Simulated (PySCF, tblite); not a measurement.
# C7H13BGe: geometry, infrared bands and NMR shifts, part 2 of 2

tblite 0.8.0 and PySCF 2.14.0. Atoms count from 0. Earlier steps stand in the parts before.

## (4) Shielding tensors: PBE0/pcSseg-1

Job settings and geometry (Å):

```
{"job": {"kind": "nmr", "xc": "PBE0", "basis": "pcSseg-1"}, "charge": 0, "multiplicity": 1}
C     -1.651884     2.301701    -0.515384
C     -1.178634     1.185552     0.011511
Ge    -1.612894    -0.620690    -0.614171
C     -2.545098    -1.641048     0.805081
C      0.038024    -1.592969    -1.209807
B      1.033492    -1.626582    -0.012984
C      1.970087    -0.471232     0.187867
C      2.704805     0.477105     0.335193
C      3.580351     1.613678     0.511643
H     -1.388227     3.280971    -0.142899
H     -2.333643     2.280784    -1.351612
H     -0.490879     1.242581     0.846683
H     -2.542680    -0.487839    -1.818805
H     -1.916673    -1.709983     1.689225
H     -2.772677    -2.649742     0.471315
H     -3.475668    -1.155493     1.085241
H      0.414409    -1.045952    -2.073843
H     -0.288917    -2.578490    -1.540881
H      1.024258    -2.507700     0.764219
H      4.006308     1.620158     1.515655
H      4.391176     1.566189    -0.216081
H      3.024552     2.538385     0.352074
```

Level: GIAO PBE0/pcSseg-1 NMR shielding, non-relativistic, gas phase.

Output:

```text
coarse grid: 80992 points
cycle   1  E = -2375.3275513463  dE =  7.801e-02  |g| = 1.021e+00  |ddm| = 4.409e+00
cycle   2  E = -2375.2589615443  dE =  6.859e-02  |g| = 1.128e+00  |ddm| = 1.423e+00
cycle   3  E = -2375.4420555250  dE = -1.831e-01  |g| = 2.534e-01  |ddm| = 9.003e-01
cycle   4  E = -2375.4560265561  dE = -1.397e-02  |g| = 1.062e-01  |ddm| = 2.485e-01
cycle   5  E = -2375.4586441749  dE = -2.618e-03  |g| = 1.404e-02  |ddm| = 8.557e-02
cycle   6  E = -2375.4586876701  dE = -4.350e-05  |g| = 3.009e-03  |ddm| = 1.666e-02
cycle   7  E = -2375.4586898769  dE = -2.207e-06  |g| = 9.890e-04  |ddm| = 3.830e-03
final grid: 172544 points
cycle   8  E = -2375.4587081939  dE =  2.620e-07  |g| = 1.541e-03  |ddm| = 4.418e-03
cycle   9  E = -2375.4587068186  dE =  1.375e-06  |g| = 2.761e-03  |ddm| = 3.584e-03
cycle  10  E = -2375.4587088130  dE = -1.994e-06  |g| = 3.279e-04  |ddm| = 2.252e-03
cycle  11  E = -2375.4587088389  dE = -2.589e-08  |g| = 7.995e-05  |ddm| = 2.871e-04
cycle  12  E = -2375.4587088404  dE = -1.573e-09  |g| = 1.473e-05  |ddm| = 7.342e-05
cycle  13  E = -2375.4587088405  dE = -6.003e-11  |g| = 3.269e-06  |ddm| = 1.555e-05
converged SCF energy = -2375.4587088405

GIAO shielding tensors (ppm)
atom      isotropic    diamagn.    paramagn.     s11        s22        s33       span
  0 C       49.010     255.232    -206.222    -72.426     59.108    160.350    232.776
  1 C       39.204     261.979    -222.775    -80.101     26.065    171.647    251.748
  2 Ge    1391.101    2757.387   -1366.286   1343.901   1388.420   1440.981     97.080
  3 C      186.867     251.316     -64.449    179.512    188.065    193.024     13.512
  4 C      154.601     256.188    -101.587    110.873    164.966    187.965     77.092
  5 B       36.337     195.571    -159.234    -43.144     19.451    132.704    175.848
  6 C       86.614     255.457    -168.843     -8.477     -6.260    274.580    283.057
  7 C       43.946     277.760    -233.814    -20.025      9.563    142.298    162.323
  8 C      179.061     252.673     -73.612    171.808    173.365    192.011     20.203
  9 H       25.363      31.550      -6.187     21.875     24.444     29.770      7.895
 10 H       25.656      32.081      -6.425     21.690     24.372     30.906      9.217
 11 H       24.945      37.708     -12.763     21.180     25.505     28.150      6.970
 12 H       27.023      30.924      -3.901     21.431     21.862     37.777     16.346
 13 H       31.335      32.532      -1.197     26.111     29.510     38.386     12.275
 14 H       31.332      29.299       2.033     26.384     28.311     39.301     12.917
 15 H       31.448      29.338       2.110     26.198     28.316     39.832     13.634
 16 H       29.870      33.819      -3.949     25.997     27.790     35.823      9.825
 17 H       29.778      30.947      -1.169     26.037     27.121     36.175     10.138
 18 H       25.071      31.425      -6.353     21.050     25.441     28.723      7.674
 19 H       29.319      27.088       2.231     24.423     27.478     36.056     11.633
 20 H       29.327      26.020       3.306     24.809     27.320     35.851     11.041
 21 H       29.353      33.071      -3.718     24.177     28.773     35.108     10.931
```

It took 4.7 min on 1 thread of Intel Xeon at 2.50GHz, shared host; peak memory 1.1 GiB.

The references, computed at this level on geometries of the same kind, shield at (ppm): 1H TMS 31.72, 13C TMS 186.9, 11B BF3·OEt2 100.1, 73Ge GeMe4 1331. Their shielding less the atom's gives the shift. The references are single molecules in the gas phase. Atoms listed in one row are averaged.

| atoms | environment | σ (ppm) | δ (ppm) |
| --- | --- | --- | --- |
| C1 | alkene CH | 39.2 | 147.7 |
| C7 | alkyne carbon | 43.9 | 143.0 |
| C0 | terminal =CH2 carbon | 49.0 | 137.9 |
| C6 | alkyne carbon | 86.6 | 100.3 |
| C4 | sp3 CH2 bonded to B and Ge | 154.6 | 32.3 |
| C8 | propargylic methyl carbon | 179.1 | 7.9 |
| C3 | methyl carbon bonded to Ge | 186.9 | 0.1 |
| H11 | hydrogen on an alkene CH | 24.94 | 6.77 |
| H18 | hydrogen on a boron bonded to 2 C | 25.07 | 6.65 |
| H9 | hydrogen on a terminal =CH2 carbon | 25.36 | 6.35 |
| H10 | hydrogen on a terminal =CH2 carbon | 25.66 | 6.06 |
| H12 | hydrogen on a germanium bonded to 3 C | 27.02 | 4.69 |
| H19, H20, H21 | hydrogen on a propargylic methyl carbon | 29.33 | 2.38 |
| H17 | hydrogen on an sp3 CH2 bonded to B and Ge | 29.78 | 1.94 |
| H16 | hydrogen on an sp3 CH2 bonded to B and Ge | 29.87 | 1.85 |
| H13, H14, H15 | hydrogen on a methyl carbon bonded to Ge | 31.37 | 0.35 |
| Ge2 | germanium bonded to 3 C, H | 1391 | -60 |
| B5 | boron bonded to 2 C, H | 36.3 | 63.7 |

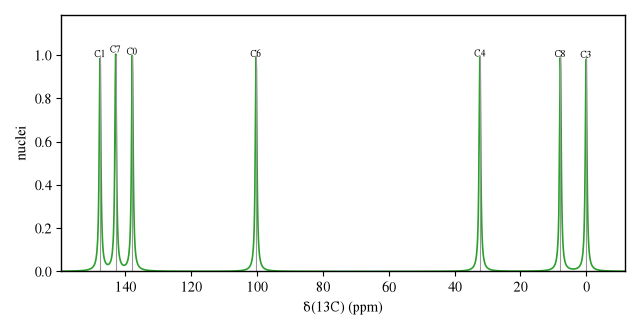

13C lines at the computed shifts, without couplings. Lines are broadened to a width of 0.59 ppm (Lorentzian).

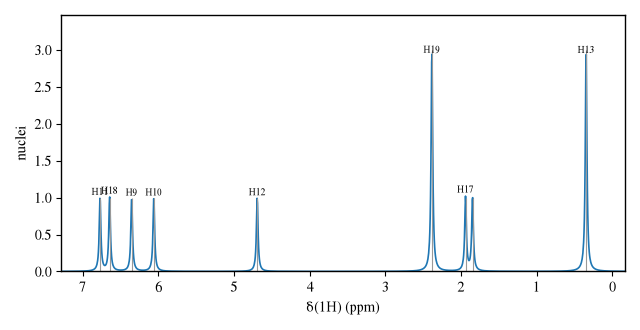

1H lines at the computed shifts, without couplings. Lines are broadened to a width of 0.03 ppm (Lorentzian).

The run also stored atomic charges by several schemes (e):

| atoms | Mulliken | IAO | Hirshfeld | ESP fit |
| --- | --- | --- | --- | --- |
| C0 | -0.13 | -0.29 | -0.09 | -0.38 |
| C1 | -0.49 | -0.38 | -0.13 | -0.31 |
| Ge2 | 0.56 | 0.81 | 0.40 | 0.75 |
| C3 | -0.53 | -0.68 | -0.21 | -0.75 |
| C4 | -0.63 | -0.62 | -0.22 | -0.82 |
| B5 | 0.30 | 0.10 | 0.13 | 0.76 |
| C6 | -0.19 | -0.18 | -0.14 | -0.75 |
| C7 | -0.25 | 0.01 | -0.01 | 0.40 |
| C8 | -0.17 | -0.44 | -0.09 | -0.59 |

Hirshfeld charges:

C0 -0.09; C1 -0.13; Ge2 0.40; C3 -0.21; C4 -0.22; B5 0.13; C6 -0.14; C7 -0.01; C8 -0.09; H9 0.05; H10 0.04; H11 0.03; H12 -0.08; H13 0.04; H14 0.04; H15 0.04; H16 0.04; H17 0.04; H18 -0.06; H19 0.06; H20 0.07; H21 0.06

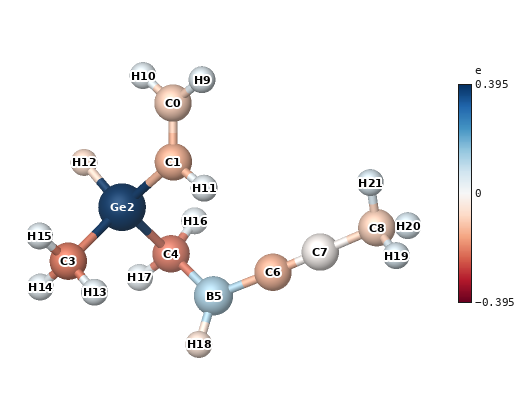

Hirshfeld charges, as colours on the atoms.

Mayer bond orders: C0–C1 1.97, C1–Ge2 0.89, Ge2–C3 1.02, Ge2–C4 0.94, C4–B5 1.00, B5–C6 1.13, C6–C7 2.49, C7–C8 1.19.

The fields below are evaluated on a grid from the run's orbitals.

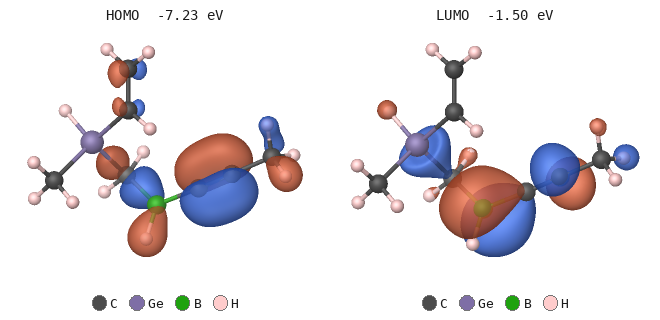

PBE0/pcSseg-1 orbitals near the gap, drawn at the value that encloses 70 % of each; the two colours are the two signs.

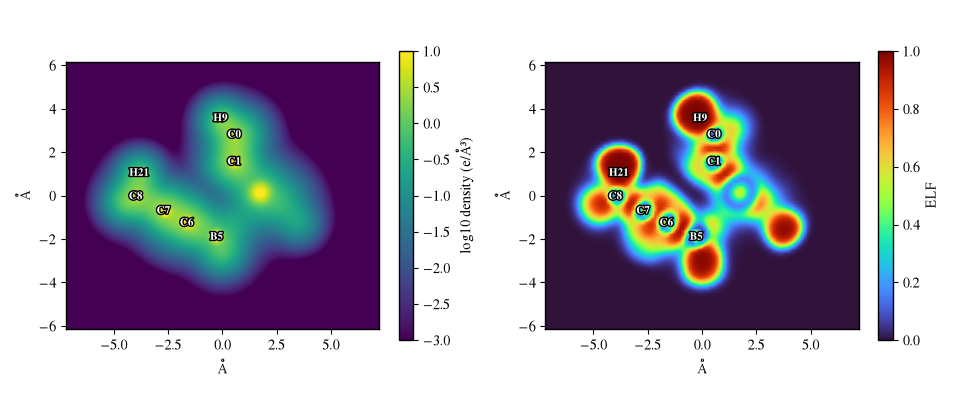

Density (left) and ELF (right) in a plane through or near 8 of the atoms.

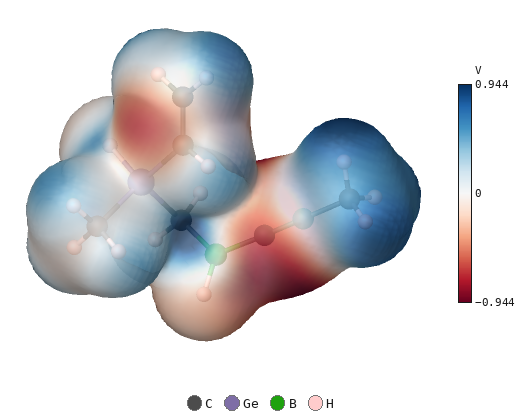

Electrostatic potential on the surface of density 0.002 e/bohr³; red is low, blue high. It runs from -0.88 V near C6 to 0.94 V near H20.

## (5) What came out

What follows sums up all 2 parts.

| quantity | value |
| --- | --- |
| strongest single infrared mode (GFN2-xTB) | 1825 cm⁻¹, 510 km/mol |
| zero-point energy (GFN2-xTB) | 106.0 kcal/mol |
| 13C shifts against TMS (PBE0/pcSseg-1) | 147.7, 143.0, 137.9, 100.3, 32.3, 7.9, 0.1 ppm |
| 1H shifts against TMS (PBE0/pcSseg-1, means over atoms taken as alike) | 6.77, 6.65, 6.35, 6.06, 4.69, 2.38, 1.94, 1.85, 0.35 ppm |
| 73Ge shifts against GeMe4 (PBE0/pcSseg-1) | -60 ppm |
| 11B shifts against BF3·OEt2 (PBE0/pcSseg-1) | 63.7 ppm |
| surface potential, least and greatest | -0.88 V and 0.94 V |

**Reading.** Relaxing lowered the energy by 0.298 eV in 237 steps; the close pair that moved most is Ge2–C4, from 1.935 to 2.006 Å. No mode is imaginary among the 60: a minimum at this level. The strongest single mode, at 1825 cm⁻¹, moves mainly H12. GFN2-xTB is a fitted tight-binding method: band positions and strengths are rough. Its intensities can rank the bands wrongly. The most deshielded carbon is C1 (alkene CH), at 147.7 ppm: as expected for a trigonal carbon in a double bond. H11 (hydrogen on an alkene CH) lies farthest downfield among hydrogen, at 6.77 ppm; olefinic region. At PBE0/pcSseg-1: The widest tensor belongs to C6: span 283 ppm, with a paramagnetic part of -169 ppm. At PBE0/pcSseg-1, counted by nearest atom on the grid, the HOMO lies on C6, C7 about 31 % each; C4 8 %, the LUMO on B5 40 %; C7 20 %. Spin-orbit coupling is left out, which matters for shieldings and couplings at and beside the heavy atoms.
